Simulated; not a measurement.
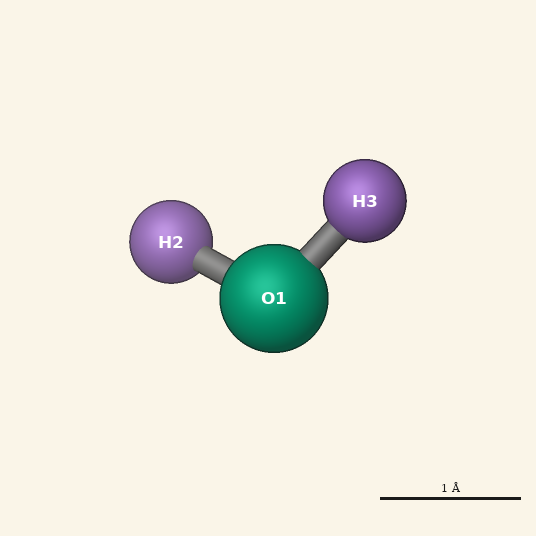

The geometry was computed by an optimisation with PBE0-D4/def2-TZVP.

Which atoms are bonded, and how long are the bonds?

```tsv
bond	length (Å)
O1–H2	0.960
O1–H3	0.960
```

Time and hardware: the PBE0-D4/def2-TZVP relaxation behind this (3 atoms in its input) took 2.5 s of wall time on 4 threads of Intel Xeon at 2.5 GHz. The host was shared, so the time is rough. The program was a development build.
